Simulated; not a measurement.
**H7OPSi2 (SMILES OP[SiH2][SiH3]): density, localisation and related maps**

```xyz
11

O     1.4161    2.2332   -1.3345
P    -0.0819    1.5332   -0.9753
Si    0.6447   -0.4319   -0.0781
Si   -1.1721   -1.4740    0.9869
H     1.3744    2.5602   -2.2436
H    -0.2983    2.1209    0.3163
H     1.7706   -0.2151    0.8842
H     1.1390   -1.2912   -1.1983
H    -2.2663   -1.7272    0.0000
H    -1.7027   -0.5888    2.0697
H    -0.7579   -2.7763    1.5931
```

Level of theory: RKS r2SCAN-D4/def2-SVP.

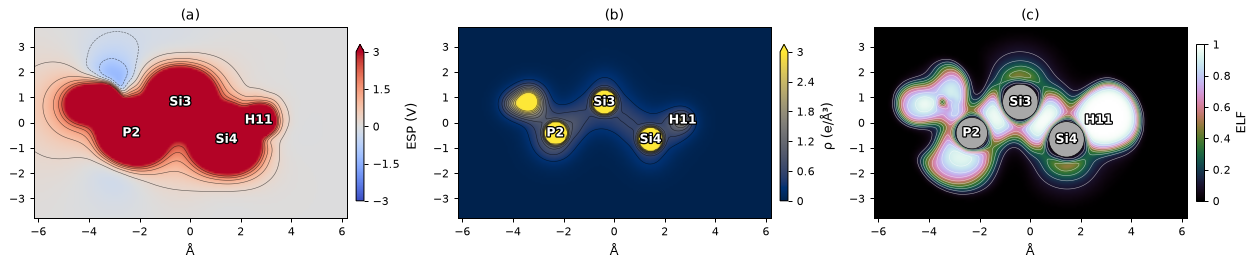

Figure 1. (a) molecular electrostatic potential; (b) total electron density; (c) electron localisation function on the plane of atoms P2, Si3 and Si4. Grey discs cover the atomic cores in the ELF map.

What do the fields say about this system?

Answer.
- The plane passes through P, Si and H nuclei.
- Si–P (2.28 Å): ρ is about 0.71 e/Å³ halfway, with its minimum of 0.62 e/Å³ about 0.8 Å from Si; the ELF peaks at about 0.95 between the atoms; localised, covalent bonding.
- Si–Si (2.35 Å): ρ is about 0.62 e/Å³ halfway; the ELF peaks at about 1 between the atoms (a covalent bond).
- Si–H (1.50 Å): ρ at the midpoint is about 0.75 e/Å³; the ELF climbs to about 1 towards the hydrogen, as it does in any bond to H.
- The ELF also peaks beside P2 and O1, away from the bonds: lone-pair regions.
- In this plane, outside the dense part of the molecule, the potential is most negative (−1.3 V) near O1, which lies off the plane.

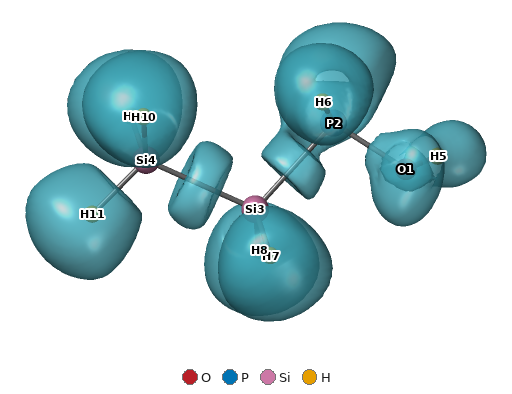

Figure 2. Isosurface of the electron localisation function at 0.75 (cyan), seen at a tilt. Core shells and regions of very low density are left out.

Describe the localisation domains.

Answer. At this value the surface marks out one region between bonded Si–Si atoms (shared pairs), five regions around hydrogen nuclei, one joined region spread over several atoms (H, O), in which their bonds and any lone pairs are merged and one joined region spread over several atoms (H, P), in which their bonds and any lone pairs are merged.


P–O (1.69 Å): the ELF peaks at about 0.85 between the atoms (a shared but strongly polarised pair).

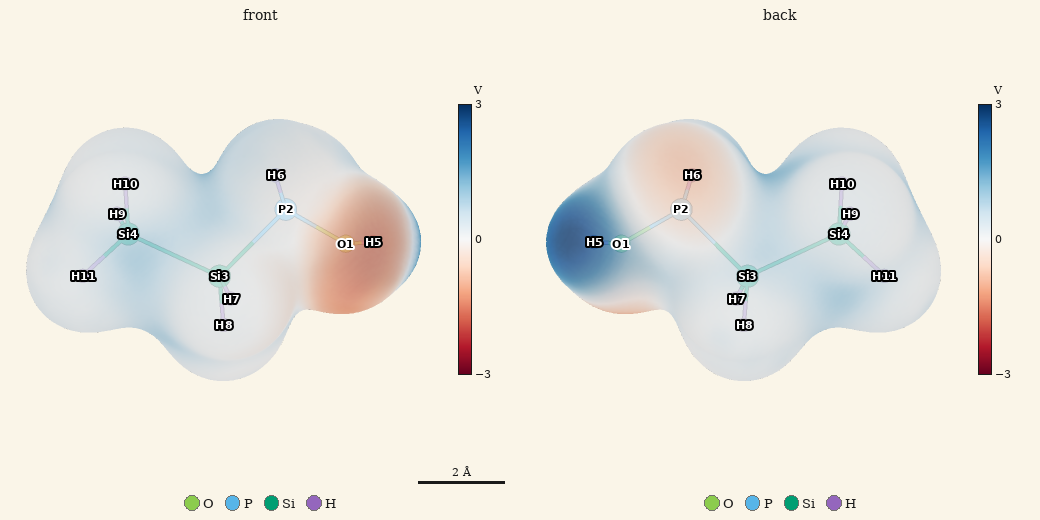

Figure 3. The electrostatic potential painted on the density surface at 0.002 e/bohr³, seen from the front and from behind; the colour scale runs from red (negative) to blue (positive).

Describe the electrostatic potential map.

Answer. The most negative region (about −1.4 V) lies over O1, the most positive (about +2.6 V) over H5. O1 is a likely acceptor of a hydrogen bond.

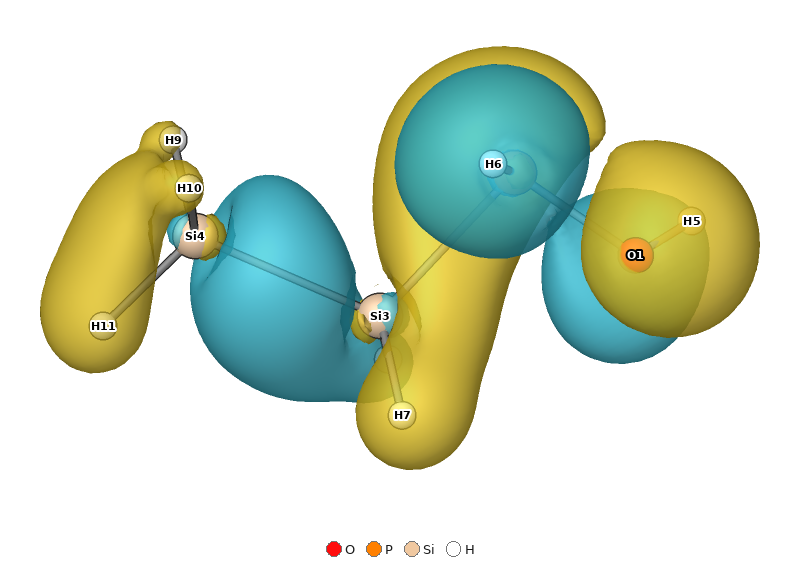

Figure 4. The HOMO−1 at ±0.06 Å⁻³ᐟ² (yellow and cyan are the two phases), seen at a tilt.

Describe this orbital and give its energy.

Answer. By Hirshfeld shares it lies mainly on O1 (about 40 %), P2 (about 20 %), Si3 (about 10 %), H6 (about 10 %) and Si4 (about 10 %). Its energy is −7.00 eV.

The r2SCAN-D4/def2-SVP relaxation behind this (11 atoms in its input) needed 20 s of wall time on 2 threads of Intel Xeon Platinum 8488C (Sapphire Rapids), with a peak memory of 0.18 GiB. Command: `dft run input.yaml --threads 2 --pin off --max-ram 3072MiB --backend cpu --events-out ev --progress --plain --runs-dir out`. The host was shared with other jobs. The program was a development build.
